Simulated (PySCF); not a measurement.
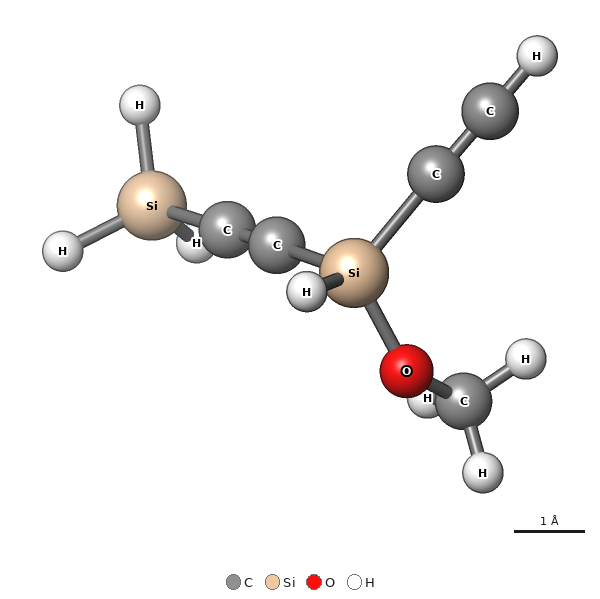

Figure 1. The structure as given in the input (ball-and-stick view, seen at a tilt). Bond lengths as drawn: C–C 1.20 to 1.21 Å, C–H 1.05 to 1.09 Å, C–O 1.39 Å, C–Si 1.85 to 1.86 Å, H–Si 1.46 to 1.47 Å and O–Si 1.63 Å.

**C$_{5}$H$_{8}$OSi$_{2}$: excited-state calculation**

The run: excited-state calculation of C$_{5}$H$_{8}$OSi$_{2}$. Method and program: TDA B97-D/def2-SVPD, vertical, IEF-PCM chloroform (non-equilibrium linear response), core orbitals frozen in the response (PySCF 2.14.0).

The geometry comes from this level: GFN2-xTB. It belongs to a series of runs on one base structure; here: solvent chloroform; B97-D/def2-SVPD; 1 states, TDA; guess sap; aux def2-universal-jkfit.

### Input
```
{"job": {"kind": "uv", "xc": "B97-D", "basis": "def2-SVPD", "solvent": "chloroform", "nstates": 1, "ntriplets": 2, "tda": true, "scf": {"guess": "sap", "aux": "def2-universal-jkfit"}}, "charge": 0, "multiplicity": 1}
C     -1.774463     2.777178    -1.110558
C     -1.248523     1.705999    -1.255147
Si    -0.467961     0.032656    -1.477491
C      0.952300     0.012935    -0.277655
C      1.858062    -0.032675     0.525032
Si     3.243198    -0.097692     1.747433
O     -1.514539    -1.180691    -1.200792
C     -2.224009    -1.506453    -0.048051
H     -2.229480     3.718109    -0.986137
H     -0.109110    -0.268619    -2.855374
H      2.703364    -0.580543     3.022758
H      3.794150     1.251585     1.897845
H      4.261982    -1.021521     1.240629
H     -2.788717    -2.418683    -0.246436
H     -2.917492    -0.704802     0.219673
H     -1.546362    -1.677839     0.792860
```

The first line tells a small driver script what to run in PySCF; the rest is the geometry in Å.

Run on 1 CPU thread, shared host.

Launch command:
```bash
OMP_NUM_THREADS=1 python <driver script> task.json out
```

### Log
```
final grid: 134080 points
cycle   1  E = -841.2469776949  dE =  6.088e+00  |g| = 4.535e+00  |ddm| = 1.128e+02
cycle   2  E = -817.9374353078  dE =  2.331e+01  |g| = 8.379e+00  |ddm| = 1.146e+02
cycle   3  E = -847.5724404021  dE = -2.964e+01  |g| = 2.284e+00  |ddm| = 1.988e+01
cycle   4  E = -847.2343236587  dE =  3.381e-01  |g| = 2.319e+00  |ddm| = 7.766e+00
cycle   5  E = -848.7753751402  dE = -1.541e+00  |g| = 6.508e-01  |ddm| = 4.638e+00
cycle   6  E = -848.8784821968  dE = -1.031e-01  |g| = 1.928e-01  |ddm| = 1.665e+00
cycle   7  E = -848.8806970418  dE = -2.215e-03  |g| = 1.771e-01  |ddm| = 6.942e-01
cycle   8  E = -848.8884234578  dE = -7.726e-03  |g| = 6.487e-02  |ddm| = 3.441e-01
cycle   9  E = -848.8894629476  dE = -1.039e-03  |g| = 1.330e-02  |ddm| = 1.169e-01
cycle  10  E = -848.8895031508  dE = -4.020e-05  |g| = 5.779e-03  |ddm| = 3.202e-02
cycle  11  E = -848.8895110798  dE = -7.929e-06  |g| = 1.279e-03  |ddm| = 1.147e-02
cycle  12  E = -848.8895115492  dE = -4.694e-07  |g| = 1.685e-04  |ddm| = 3.659e-03
cycle  13  E = -848.8895115408  dE =  8.444e-09  |g| = 2.424e-04  |ddm| = 7.551e-04
cycle  14  E = -848.8895115561  dE = -1.529e-08  |g| = 4.723e-05  |ddm| = 4.030e-04
cycle  15  E = -848.8895115567  dE = -6.341e-10  |g| = 6.742e-06  |ddm| = 1.137e-04
converged SCF energy = -848.8895115567

Static polarisability (au): isotropic 142.513, principal 114.626 134.207 178.705

Singlet excitations
state   eV       nm        f      main configurations
  1   5.0827    243.9   0.01337   H->L 0.91

Triplet excitations (Tamm-Dancoff, eV): 4.5287 4.8184
```

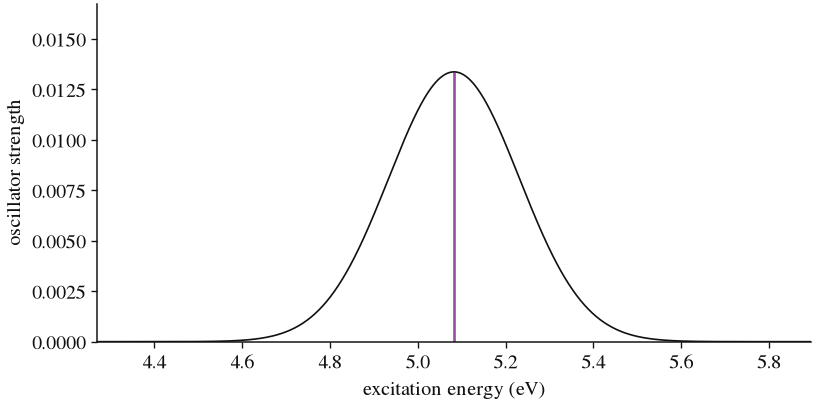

Figure 2. Computed excitations as sticks (degenerate states added up, dark ones marked on the axis), with a Gaussian envelope of 0.35 eV full width at half maximum, scaled to the tallest. Of the 1 states the lowest lies at 5.08 eV (f = 0.013); the strongest line is at 5.08 eV, or 244 nm (f = 0.013).

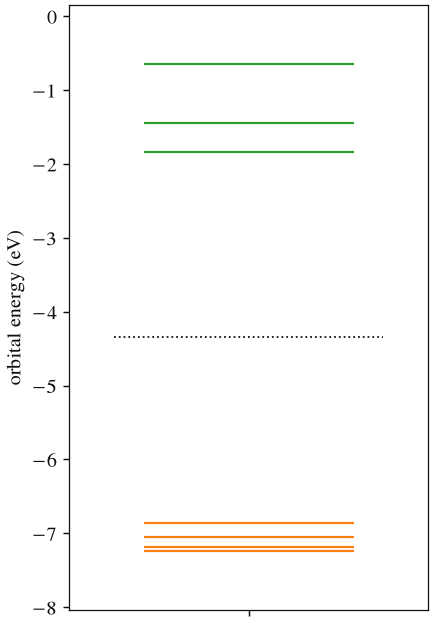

Figure 3. Orbital energies near the frontier; the dotted line parts filled from empty levels, and levels within 0.02 eV of each other stand side by side. Highest filled −6.85 eV, lowest empty −1.83 eV, 5.02 eV apart.

### Results in brief

```csv
quantity,value
outcome,converged
total energy,−848.889512 hartree
HOMO,−6.85 eV
LUMO,−1.83 eV
dipole moment,1.74 D
mean polarisability,142.51 a.u.
lowest singlet excitation,5.08 eV
wall time,35 s
peak memory,0.84 GiB
```

Settings chosen away from the usual ones: solvent chloroform; B97-D/def2-SVPD; 1 states, TDA; guess sap; aux def2-universal-jkfit.

Hardware used: one thread of Intel Xeon Platinum 8375C. The machine was shared with other jobs.
